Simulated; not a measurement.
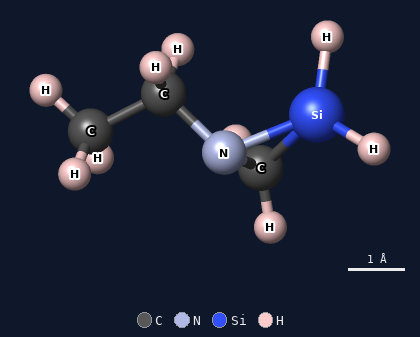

Fig. 1: The starting structure (ball-and-stick view, seen at a tilt). Bond lengths as drawn: C–C 1.56 Å, C–H 1.10 to 1.12 Å, C–N 1.54 to 1.57 Å, C–Si 1.83 Å, H–Si 1.45 Å and N–Si 1.83 Å.

**Molecular dynamics, with input and output: C₃H₉NSi (part 1 of 4)**

System: C₃H₉NSi, SMILES CCN1C[SiH2]1.
Method: RKS PBE-D4/STO-3G.

It belongs to a series of runs on one base structure; here: dynamics from the start.

## Input
```yaml
crystal:
  periodic: [false, false, false]
  atoms:
    - { symbol: C, position_ang: [-1.315383, 1.403608, 0.584886] }
    - { symbol: C, position_ang: [0.11699, 0.964513, 0.161169] }
    - { symbol: "N", position_ang: [0.379359, -0.474442, 0.642425] }
    - { symbol: C, position_ang: [-0.191951, -1.487123, -0.416807] }
    - { symbol: Si, position_ang: [1.635738, -1.338687, -0.376242] }
    - { symbol: H, position_ang: [-1.499369, 2.455675, 0.294954] }
    - { symbol: H, position_ang: [-2.074456, 0.765634, 0.094955] }
    - { symbol: H, position_ang: [-1.434792, 1.309507, 1.679712] }
    - { symbol: H, position_ang: [0.868271, 1.617972, 0.659249] }
    - { symbol: H, position_ang: [0.228121, 1.103021, -0.942947] }
    - { symbol: H, position_ang: [-0.715759, -2.337651, 0.054799] }
    - { symbol: H, position_ang: [-0.765274, -1.061563, -1.260729] }
    - { symbol: H, position_ang: [2.465299, -2.296991, 0.333044] }
    - { symbol: H, position_ang: [2.290304, -0.652574, -1.479768] }
basis:
  gaussian: { orbitals: STO-3G }
hamiltonian:
  xc: pbe
  dispersion: d4
md:
  timestep: 0.5
  n_steps: 259
  ensemble: nve
  temperature: 400.0
  initial_velocities: maxwell_boltzmann
  seed: 826836
```

Run on 1 thread of Arm Neoverse V1, 24 GiB of memory available, shared host.

Launched with:
```bash
dft run input.yaml --threads 1 --pin off --max-ram 2048MiB --backend cpu --events-out ev --progress --plain --runs-dir out
```

## What the program printed
```
Engine: dft, aarch64-unknown-linux-gnu
Functional definition: PBE
  parameter kappa = 0.804
  parameter beta = 0.06672455060314922
  exchange = pbe_x(kappa = kappa, mu = beta*pi^2/3)
  correlation = pbe_c(beta = beta)
554 factors; integrals over basis functions are off by at most 1.3e-5 eV
mean field evaluation 1: about -12462.0289 eV, gradient 2.6e1 eV
mean field evaluation 2: about -12454.5728 eV, gradient 5.3e1 eV
mean field evaluation 4: about -12464.3705 eV, gradient 2.5e0 eV
mean field evaluation 8: about -12464.2369 eV, gradient 3.7e-2 eV
mean field evaluation 16: about -12464.2369 eV, gradient 1.2e-5 eV
mean field -12464.23692082 eV, -458.0522582770 hartree, gradient 1.2e-5 eV, S^2 0.000000; 0 other end points of the search recorded, 0 dependent functions left out
the calculation of the forces begins
reference -12464.23694679 eV, -458.0522592313 hartree; 24, 24 occupied and 14, 14 virtual orbitals, 554 factors
md step     0: t =     0.00 fs  T =   400.0 K  F+E_penalty+E_count = -12464.52758068 eV  E_kin = 0.620448 eV  conserved = -12463.90713269 eV  (24 SCF iters)
these checks for a lower state are left out or cut short: starts, cluster_reference, orbital_swaps, neighbouring_geometries, increment
554 factors; integrals over basis functions are off by at most 1.4e-5 eV
mean field -12464.21465476 eV, -458.0514400144 hartree, gradient 1.7e-5 eV, S^2 0.000000; 0 other end points of the search recorded, 0 dependent functions left out
the calculation of the forces begins
reference -12464.21468075 eV, -458.0514409695 hartree; 24, 24 occupied and 14, 14 virtual orbitals, 554 factors
md step     1: t =     0.50 fs  T =   386.1 K  F+E_penalty+E_count = -12464.50551637 eV  E_kin = 0.598888 eV  conserved = -12463.90662859 eV  (27 SCF iters, 3 dispersion substeps)
[... from here on the SCF iterations and repeated set-up lines of each step are left out, up to the last step ...]
md step     2: t =     1.00 fs  T =   349.0 K  F+E_penalty+E_count = -12464.44678651 eV  E_kin = 0.541377 eV  conserved = -12463.90540997 eV  (27 SCF iters, 3 dispersion substeps)
md step     3: t =     1.50 fs  T =   300.7 K  F+E_penalty+E_count = -12464.37030767 eV  E_kin = 0.466384 eV  conserved = -12463.90392375 eV  (28 SCF iters, 3 dispersion substeps)
md step     4: t =     2.00 fs  T =   255.7 K  F+E_penalty+E_count = -12464.29925422 eV  E_kin = 0.396560 eV  conserved = -12463.90269386 eV  (27 SCF iters, 3 dispersion substeps)
md step     5: t =     2.50 fs  T =   226.1 K  F+E_penalty+E_count = -12464.25286842 eV  E_kin = 0.350737 eV  conserved = -12463.90213188 eV  (27 SCF iters, 3 dispersion substeps)
md step     6: t =     3.00 fs  T =   217.7 K  F+E_penalty+E_count = -12464.24001938 eV  E_kin = 0.337638 eV  conserved = -12463.90238115 eV  (27 SCF iters, 3 dispersion substeps)
md step     7: t =     3.50 fs  T =   228.0 K  F+E_penalty+E_count = -12464.25691593 eV  E_kin = 0.353635 eV  conserved = -12463.90328134 eV  (27 SCF iters, 3 dispersion substeps)
md step     8: t =     4.00 fs  T =   248.2 K  F+E_penalty+E_count = -12464.28951684 eV  E_kin = 0.385041 eV  conserved = -12463.90447582 eV  (27 SCF iters, 3 dispersion substeps)
md step     9: t =     4.50 fs  T =   266.6 K  F+E_penalty+E_count = -12464.31908334 eV  E_kin = 0.413519 eV  conserved = -12463.90556444 eV  (27 SCF iters, 3 dispersion substeps)
md step    10: t =     5.00 fs  T =   272.3 K  F+E_penalty+E_count = -12464.32855580 eV  E_kin = 0.422349 eV  conserved = -12463.90620729 eV  (27 SCF iters, 3 dispersion substeps)
md step    11: t =     5.50 fs  T =   259.1 K  F+E_penalty+E_count = -12464.30804813 eV  E_kin = 0.401873 eV  conserved = -12463.90617473 eV  (27 SCF iters, 3 dispersion substeps)
md step    12: t =     6.00 fs  T =   227.6 K  F+E_penalty+E_count = -12464.25848446 eV  E_kin = 0.353078 eV  conserved = -12463.90540600 eV  (27 SCF iters, 3 dispersion substeps)
md step    13: t =     6.50 fs  T =   185.8 K  F+E_penalty+E_count = -12464.19236892 eV  E_kin = 0.288273 eV  conserved = -12463.90409590 eV  (27 SCF iters, 3 dispersion substeps)
md step    14: t =     7.00 fs  T =   146.8 K  F+E_penalty+E_count = -12464.13047142 eV  E_kin = 0.227748 eV  conserved = -12463.90272324 eV  (27 SCF iters, 3 dispersion substeps)
md step    15: t =     7.50 fs  T =   124.0 K  F+E_penalty+E_count = -12464.09423895 eV  E_kin = 0.192338 eV  conserved = -12463.90190047 eV  (27 SCF iters, 3 dispersion substeps)
md step    16: t =     8.00 fs  T =   125.3 K  F+E_penalty+E_count = -12464.09640666 eV  E_kin = 0.194358 eV  conserved = -12463.90204863 eV  (20 SCF iters, 3 dispersion substeps)
md step    17: t =     8.50 fs  T =   149.3 K  F+E_penalty+E_count = -12464.13467529 eV  E_kin = 0.231557 eV  conserved = -12463.90311836 eV  (27 SCF iters, 3 dispersion substeps)
md step    18: t =     9.00 fs  T =   185.6 K  F+E_penalty+E_count = -12464.19249837 eV  E_kin = 0.287894 eV  conserved = -12463.90460487 eV  (24 SCF iters, 3 dispersion substeps)
md step    19: t =     9.50 fs  T =   219.8 K  F+E_penalty+E_count = -12464.24674217 eV  E_kin = 0.340893 eV  conserved = -12463.90584895 eV  (27 SCF iters, 3 dispersion substeps)
md step    20: t =    10.00 fs  T =   239.5 K  F+E_penalty+E_count = -12464.27780333 eV  E_kin = 0.371429 eV  conserved = -12463.90637441 eV  (27 SCF iters, 3 dispersion substeps)
md step    21: t =    10.50 fs  T =   239.2 K  F+E_penalty+E_count = -12464.27708760 eV  E_kin = 0.371032 eV  conserved = -12463.90605574 eV  (27 SCF iters, 3 dispersion substeps)
md step    22: t =    11.00 fs  T =   221.8 K  F+E_penalty+E_count = -12464.24914613 eV  E_kin = 0.344048 eV  conserved = -12463.90509840 eV  (27 SCF iters, 3 dispersion substeps)
md step    23: t =    11.50 fs  T =   196.4 K  F+E_penalty+E_count = -12464.20859546 eV  E_kin = 0.304677 eV  conserved = -12463.90391835 eV  (27 SCF iters, 3 dispersion substeps)
md step    24: t =    12.00 fs  T =   174.5 K  F+E_penalty+E_count = -12464.17366508 eV  E_kin = 0.270689 eV  conserved = -12463.90297651 eV  (27 SCF iters, 3 dispersion substeps)
md step    25: t =    12.50 fs  T =   165.3 K  F+E_penalty+E_count = -12464.15899992 eV  E_kin = 0.256395 eV  conserved = -12463.90260499 eV  (27 SCF iters, 3 dispersion substeps)
md step    26: t =    13.00 fs  T =   172.5 K  F+E_penalty+E_count = -12464.17043942 eV  E_kin = 0.267550 eV  conserved = -12463.90288918 eV  (28 SCF iters, 3 dispersion substeps)
md step    27: t =    13.50 fs  T =   193.4 K  F+E_penalty+E_count = -12464.20359898 eV  E_kin = 0.299932 eV  conserved = -12463.90366657 eV  (27 SCF iters, 3 dispersion substeps)
md step    28: t =    14.00 fs  T =   220.3 K  F+E_penalty+E_count = -12464.24629753 eV  E_kin = 0.341662 eV  conserved = -12463.90463508 eV  (27 SCF iters, 3 dispersion substeps)
md step    29: t =    14.50 fs  T =   243.5 K  F+E_penalty+E_count = -12464.28325587 eV  E_kin = 0.377774 eV  conserved = -12463.90548158 eV  (27 SCF iters, 3 dispersion substeps)
md step    30: t =    15.00 fs  T =   254.8 K  F+E_penalty+E_count = -12464.30111988 eV  E_kin = 0.395167 eV  conserved = -12463.90595332 eV  (27 SCF iters, 3 dispersion substeps)
md step    31: t =    15.50 fs  T =   249.3 K  F+E_penalty+E_count = -12464.29257716 eV  E_kin = 0.386693 eV  conserved = -12463.90588445 eV  (27 SCF iters, 3 dispersion substeps)
md step    32: t =    16.00 fs  T =   228.1 K  F+E_penalty+E_count = -12464.25899701 eV  E_kin = 0.353764 eV  conserved = -12463.90523343 eV  (27 SCF iters, 3 dispersion substeps)
md step    33: t =    16.50 fs  T =   197.8 K  F+E_penalty+E_count = -12464.21094473 eV  E_kin = 0.306795 eV  conserved = -12463.90414954 eV  (28 SCF iters, 3 dispersion substeps)
md step    34: t =    17.00 fs  T =   169.3 K  F+E_penalty+E_count = -12464.16559680 eV  E_kin = 0.262583 eV  conserved = -12463.90301330 eV  (27 SCF iters, 3 dispersion substeps)
md step    35: t =    17.50 fs  T =   153.7 K  F+E_penalty+E_count = -12464.14066765 eV  E_kin = 0.238331 eV  conserved = -12463.90233669 eV  (27 SCF iters, 3 dispersion substeps)
md step    36: t =    18.00 fs  T =   157.3 K  F+E_penalty+E_count = -12464.14654980 eV  E_kin = 0.244049 eV  conserved = -12463.90250103 eV  (25 SCF iters, 3 dispersion substeps)
md step    37: t =    18.50 fs  T =   178.7 K  F+E_penalty+E_count = -12464.18061828 eV  E_kin = 0.277125 eV  conserved = -12463.90349315 eV  (27 SCF iters, 3 dispersion substeps)
md step    38: t =    19.00 fs  T =   208.0 K  F+E_penalty+E_count = -12464.22752332 eV  E_kin = 0.322653 eV  conserved = -12463.90487058 eV  (28 SCF iters, 3 dispersion substeps)
md step    39: t =    19.50 fs  T =   232.0 K  F+E_penalty+E_count = -12464.26593165 eV  E_kin = 0.359926 eV  conserved = -12463.90600607 eV  (27 SCF iters, 3 dispersion substeps)
md step    40: t =    20.00 fs  T =   239.6 K  F+E_penalty+E_count = -12464.27811019 eV  E_kin = 0.371689 eV  conserved = -12463.90642073 eV  (28 SCF iters, 3 dispersion substeps)
md step    41: t =    20.50 fs  T =   226.5 K  F+E_penalty+E_count = -12464.25735556 eV  E_kin = 0.351369 eV  conserved = -12463.90598681 eV  (27 SCF iters, 3 dispersion substeps)
md step    42: t =    21.00 fs  T =   196.8 K  F+E_penalty+E_count = -12464.21011399 eV  E_kin = 0.305188 eV  conserved = -12463.90492638 eV  (27 SCF iters, 3 dispersion substeps)
md step    43: t =    21.50 fs  T =   160.5 K  F+E_penalty+E_count = -12464.15265880 eV  E_kin = 0.248985 eV  conserved = -12463.90367404 eV  (28 SCF iters, 3 dispersion substeps)
md step    44: t =    22.00 fs  T =   130.0 K  F+E_penalty+E_count = -12464.10439051 eV  E_kin = 0.201703 eV  conserved = -12463.90268787 eV  (27 SCF iters, 3 dispersion substeps)
md step    45: t =    22.50 fs  T =   115.0 K  F+E_penalty+E_count = -12464.08068153 eV  E_kin = 0.178397 eV  conserved = -12463.90228431 eV  (20 SCF iters, 3 dispersion substeps)
md step    46: t =    23.00 fs  T =   119.5 K  F+E_penalty+E_count = -12464.08787148 eV  E_kin = 0.185324 eV  conserved = -12463.90254736 eV  (20 SCF iters, 3 dispersion substeps)
md step    47: t =    23.50 fs  T =   140.9 K  F+E_penalty+E_count = -12464.12187175 eV  E_kin = 0.218538 eV  conserved = -12463.90333390 eV  (28 SCF iters, 3 dispersion substeps)
md step    48: t =    24.00 fs  T =   171.5 K  F+E_penalty+E_count = -12464.17033607 eV  E_kin = 0.265977 eV  conserved = -12463.90435945 eV  (28 SCF iters, 3 dispersion substeps)
md step    49: t =    24.50 fs  T =   201.0 K  F+E_penalty+E_count = -12464.21712787 eV  E_kin = 0.311825 eV  conserved = -12463.90530241 eV  (27 SCF iters, 3 dispersion substeps)
md step    50: t =    25.00 fs  T =   220.2 K  F+E_penalty+E_count = -12464.24743391 eV  E_kin = 0.341546 eV  conserved = -12463.90588745 eV  (28 SCF iters, 3 dispersion substeps)
md step    51: t =    25.50 fs  T =   223.2 K  F+E_penalty+E_count = -12464.25220724 eV  E_kin = 0.346279 eV  conserved = -12463.90592852 eV  (27 SCF iters, 3 dispersion substeps)
md step    52: t =    26.00 fs  T =   210.0 K  F+E_penalty+E_count = -12464.23112027 eV  E_kin = 0.325749 eV  conserved = -12463.90537167 eV  (28 SCF iters, 3 dispersion substeps)
md step    53: t =    26.50 fs  T =   186.3 K  F+E_penalty+E_count = -12464.19327028 eV  E_kin = 0.288913 eV  conserved = -12463.90435719 eV  (27 SCF iters, 3 dispersion substeps)
md step    54: t =    27.00 fs  T =   162.2 K  F+E_penalty+E_count = -12464.15478025 eV  E_kin = 0.251538 eV  conserved = -12463.90324210 eV  (28 SCF iters, 3 dispersion substeps)
md step    55: t =    27.50 fs  T =   148.7 K  F+E_penalty+E_count = -12464.13311019 eV  E_kin = 0.230606 eV  conserved = -12463.90250440 eV  (24 SCF iters, 3 dispersion substeps)
md step    56: t =    28.00 fs  T =   152.9 K  F+E_penalty+E_count = -12464.13968620 eV  E_kin = 0.237171 eV  conserved = -12463.90251520 eV  (29 SCF iters, 3 dispersion substeps)
md step    57: t =    28.50 fs  T =   174.7 K  F+E_penalty+E_count = -12464.17430763 eV  E_kin = 0.270999 eV  conserved = -12463.90330817 eV  (27 SCF iters, 3 dispersion substeps)
md step    58: t =    29.00 fs  T =   206.4 K  F+E_penalty+E_count = -12464.22471351 eV  E_kin = 0.320184 eV  conserved = -12463.90452987 eV  (28 SCF iters, 3 dispersion substeps)
md step    59: t =    29.50 fs  T =   236.2 K  F+E_penalty+E_count = -12464.27198584 eV  E_kin = 0.366356 eV  conserved = -12463.90562938 eV  (28 SCF iters, 3 dispersion substeps)
md step    60: t =    30.00 fs  T =   253.2 K  F+E_penalty+E_count = -12464.29895716 eV  E_kin = 0.392803 eV  conserved = -12463.90615452 eV  (28 SCF iters, 3 dispersion substeps)
md step    61: t =    30.50 fs  T =   252.2 K  F+E_penalty+E_count = -12464.29719296 eV  E_kin = 0.391236 eV  conserved = -12463.90595703 eV  (28 SCF iters, 3 dispersion substeps)
md step    62: t =    31.00 fs  T =   234.8 K  F+E_penalty+E_count = -12464.26941026 eV  E_kin = 0.364205 eV  conserved = -12463.90520520 eV  (27 SCF iters, 3 dispersion substeps)
md step    63: t =    31.50 fs  T =   208.1 K  F+E_penalty+E_count = -12464.22702444 eV  E_kin = 0.322775 eV  conserved = -12463.90424900 eV  (27 SCF iters, 3 dispersion substeps)
md step    64: t =    32.00 fs  T =   181.4 K  F+E_penalty+E_count = -12464.18481474 eV  E_kin = 0.281374 eV  conserved = -12463.90344051 eV  (28 SCF iters, 3 dispersion substeps)
md step    65: t =    32.50 fs  T =   162.7 K  F+E_penalty+E_count = -12464.15540476 eV  E_kin = 0.252391 eV  conserved = -12463.90301381 eV  (28 SCF iters, 3 dispersion substeps)
md step    66: t =    33.00 fs  T =   156.3 K  F+E_penalty+E_count = -12464.14550645 eV  E_kin = 0.242464 eV  conserved = -12463.90304280 eV  (28 SCF iters, 3 dispersion substeps)
md step    67: t =    33.50 fs  T =   162.0 K  F+E_penalty+E_count = -12464.15468168 eV  E_kin = 0.251226 eV  conserved = -12463.90345531 eV  (28 SCF iters, 3 dispersion substeps)
md step    68: t =    34.00 fs  T =   175.6 K  F+E_penalty+E_count = -12464.17643068 eV  E_kin = 0.272348 eV  conserved = -12463.90408288 eV  (28 SCF iters, 3 dispersion substeps)
md step    69: t =    34.50 fs  T =   190.9 K  F+E_penalty+E_count = -12464.20085504 eV  E_kin = 0.296134 eV  conserved = -12463.90472138 eV  (28 SCF iters, 3 dispersion substeps)
md step    70: t =    35.00 fs  T =   201.6 K  F+E_penalty+E_count = -12464.21794652 eV  E_kin = 0.312768 eV  conserved = -12463.90517819 eV  (28 SCF iters, 3 dispersion substeps)
md step    71: t =    35.50 fs  T =   203.3 K  F+E_penalty+E_count = -12464.22070267 eV  E_kin = 0.315399 eV  conserved = -12463.90530378 eV  (28 SCF iters, 3 dispersion substeps)
md step    72: t =    36.00 fs  T =   195.0 K  F+E_penalty+E_count = -12464.20749977 eV  E_kin = 0.302474 eV  conserved = -12463.90502539 eV  (28 SCF iters, 3 dispersion substeps)
md step    73: t =    36.50 fs  T =   179.7 K  F+E_penalty+E_count = -12464.18313970 eV  E_kin = 0.278742 eV  conserved = -12463.90439778 eV  (25 SCF iters, 3 dispersion substeps)
md step    74: t =    37.00 fs  T =   163.9 K  F+E_penalty+E_count = -12464.15782121 eV  E_kin = 0.254183 eV  conserved = -12463.90363834 eV  (28 SCF iters, 3 dispersion substeps)
md step    75: t =    37.50 fs  T =   155.1 K  F+E_penalty+E_count = -12464.14361245 eV  E_kin = 0.240531 eV  conserved = -12463.90308184 eV  (28 SCF iters, 3 dispersion substeps)
md step    76: t =    38.00 fs  T =   158.7 K  F+E_penalty+E_count = -12464.14923741 eV  E_kin = 0.246208 eV  conserved = -12463.90302989 eV  (28 SCF iters, 3 dispersion substeps)
md step    77: t =    38.50 fs  T =   175.3 K  F+E_penalty+E_count = -12464.17551375 eV  E_kin = 0.271950 eV  conserved = -12463.90356357 eV  (27 SCF iters, 3 dispersion substeps)
md step    78: t =    39.00 fs  T =   199.7 K  F+E_penalty+E_count = -12464.21419748 eV  E_kin = 0.309735 eV  conserved = -12463.90446283 eV  (29 SCF iters, 3 dispersion substeps)
md step    79: t =    39.50 fs  T =   223.1 K  F+E_penalty+E_count = -12464.25138704 eV  E_kin = 0.346076 eV  conserved = -12463.90531118 eV  (27 SCF iters, 3 dispersion substeps)
md step    80: t =    40.00 fs  T =   237.3 K  F+E_penalty+E_count = -12464.27386516 eV  E_kin = 0.368131 eV  conserved = -12463.90573414 eV  (27 SCF iters, 3 dispersion substeps)
md step    81: t =    40.50 fs  T =   238.1 K  F+E_penalty+E_count = -12464.27484395 eV  E_kin = 0.369248 eV  conserved = -12463.90559559 eV  (27 SCF iters, 3 dispersion substeps)
```

Timing: the PBE-D4/STO-3G dynamics run behind this (14 atoms in its input) took 12 min of wall time on one thread of Arm Neoverse V1. The machine was shared, and the program was a development build.
